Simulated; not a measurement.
A series of calculations on TaH$_{3}$OCl$_{2}$F$_{2}$

Part 1: Relaxation

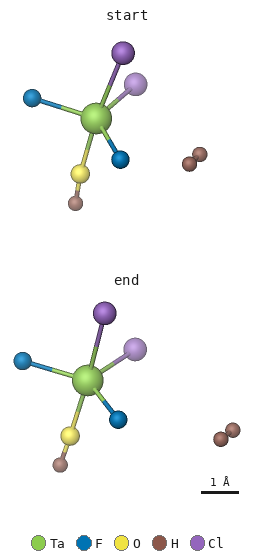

The structure of TaH3OCl2F2 before (top) and after (bottom) a relaxation, at one scale.

The picture is a ball-and-stick view, seen from a free direction.

The run was meant to prepare an end point of a later path (reaction) calculation, from a guessed geometry; whether the relaxed structure still is that end point isn't judged here.

These are results of RHF/def2-SVP, not measurements.

The input:
```yaml
crystal:
  periodic: [false, false, false]
  atoms:
    - { symbol: Ta, position_ang: [-0.171623, 0.101339, -0.079761] }
    - { symbol: F, position_ang: [1.717721, 0.228304, -0.241866] }
    - { symbol: O, position_ang: [0.051875, -0.342179, 1.704689] }
    - { symbol: H, position_ang: [0.237432, -0.632736, 2.581617] }
    - { symbol: Cl, position_ang: [-0.212979, 0.579001, -2.394337] }
    - { symbol: F, position_ang: [-1.089741, 1.655048, 0.303621] }
    - { symbol: Cl, position_ang: [-1.598816, -1.703227, -0.406736] }
    - { symbol: H, position_ang: [1.38387, -2.404294, -0.651155] }
    - { symbol: H, position_ang: [1.847661, -1.867155, -0.607171] }
basis:
  gaussian: { orbitals: def2-SVP }
hamiltonian:
  xc: hf
relax:
  f_tol: 0.03
  max_steps: 50
output:
  orbitals: {}
```

Launched with:
```bash
dft run input.yaml --threads 2 --pin off --max-ram 3072MiB --backend cpu --events-out ev --progress --plain --runs-dir out
```

What changed between the two?

Answer. Over 12 accepted moves (16 points after the start) the energy falls by 0.199 eV. Largest force component: 1.3 eV/Å at the start, 0.014 eV/Å at the end. The line search rejected the trial steps at points 9, 11, 13, 15 of the run, counted from 0. The forces were under the threshold at step 10 (counted from 0), but the run went on from there. The largest move after the best rigid fit is that of H8, 0.95 Å. By element the largest moves are H 0.95 Å, Cl 0.52 Å, O 0.29 Å, F 0.29 Å, Ta 0.25 Å. Among the contacts that change: Ta1–H8 3.004 → 4.198 Å, Ta1–H9 2.869 → 4.005 Å, Ta1–F2 1.901 → 1.861 Å, H8–H9 0.711 → 0.747 Å. Bond angles that change, for instance: F2–Ta1–Cl7 130.6° → 117.8°, F2–Ta1–F6 117.1° → 125.4°, F6–Ta1–Cl7 112.2° → 116.7°. Cost: 36 s on 2 threads of Arm Neoverse V2 (shared host), peak memory 0.3 GiB.

Limits of the set-up: Hartree-Fock leaves out electron correlation.

Part 2: Relaxation

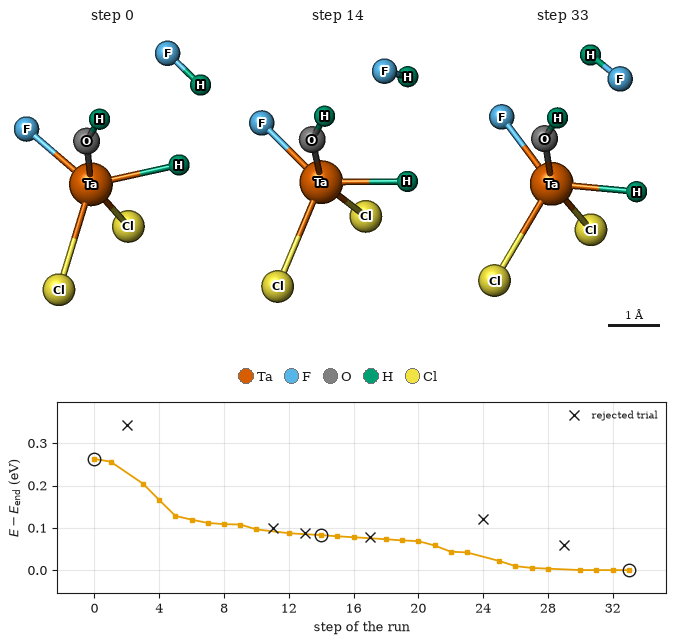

Frames of a relaxation of TaH₃OCl₂F₂, marked on the history of the run. A ball-and-stick model, seen from a free direction.

The run was meant to prepare an end point of a later path (reaction) calculation, from a guessed geometry; whether the relaxed structure still is that end point isn't judged here.

Level of theory: RHF/def2-SVP. Set-up: no spin polarisation; force threshold 0.03 eV/Å; at most 50 steps.

What happens along the run?

Answer. An H atom moves most after the best rigid fit: 1.37 Å. Largest moves by element: H 1.37 Å, F 0.57 Å, Cl 0.36 Å, Ta 0.21 Å, O 0.16 Å. Near-neighbour distances that change, for instance: F–Ta 3.128 → 2.555 Å, H–Ta 3.020 → 2.901 Å, H–Ta 1.781 → 1.727 Å, F–Ta 1.859 → 1.904 Å. Bond angles that change, for instance: F–Ta–H 124.6° → 132.9°, Cl–Ta–H 115.8° → 109.3°, Cl–Ta–F 91.9° → 89.9°. Over 27 accepted moves (33 points after the start) the energy falls by 0.263 eV. The largest force component goes from 0.67 to 0.011 eV/Å. The line search rejected the trial steps at points 2, 11, 13, 17, 24, 29 of the run, counted from 0. Cost: 75 s on 2 threads of Arm Neoverse V2, on a shared host, peak memory 0.3 GiB. From step 0 to 14: an H atom moves most (0.75 Å), energy −0.180 eV. From step 14 to 33: an H atom moves most (0.93 Å), energy −0.083 eV.

Limits of the set-up: Hartree-Fock leaves out electron correlation.

Part 3: Path

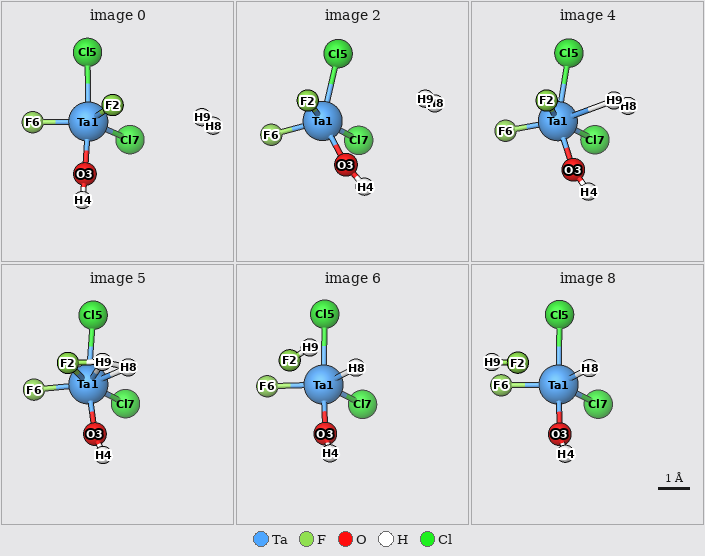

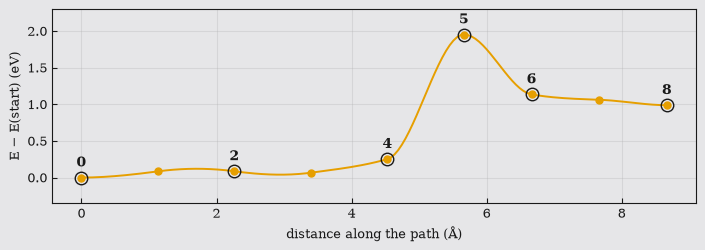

NEB run on TaH3OCl2F2, made up at the start of TaHOCl2F2 and H2. Images are numbered from 0 (start) to 8 (end). The picture is a ball-and-stick view, seen at a tilt.

These are results of an electronic-structure code, RHF/def2-SVP, not measurements. Settings: 7 movable images; climbing image; force threshold 0.03 eV/Å; iteration limit 60; starting path through a guess of the saddle point.

> Read off the barrier and say what moves.

The energy climbs by 1.95 eV to image 5 and then falls by 0.97 eV, so the end point sits at +0.99 eV. The path has more than one stage, and so few images may leave a stage unresolved. Breaking: H8–H9 (0.75 → 1.02 at the top → 3.25 Å), Ta1–F2 (1.86 → 2.14 at the top → 2.55 Å). Forming: F2–H9 (2.98 → 1.14 at the top → 0.91 Å), Ta1–H8 (4.20 → 1.94 at the top → 1.73 Å). The band converged in 38 iterations. The largest component of the band force went from 240 to 0.023 eV/Å. The climbing image converged on the top of the path. Its vibrational analysis gives one imaginary mode (1550i cm⁻¹), as a transition state must have.

Limits of the set-up: the start holds two separate molecules, 3.0 Å apart at their closest, whose relative position is a soft coordinate and is computed without a dispersion correction; Hartree-Fock leaves out electron correlation.
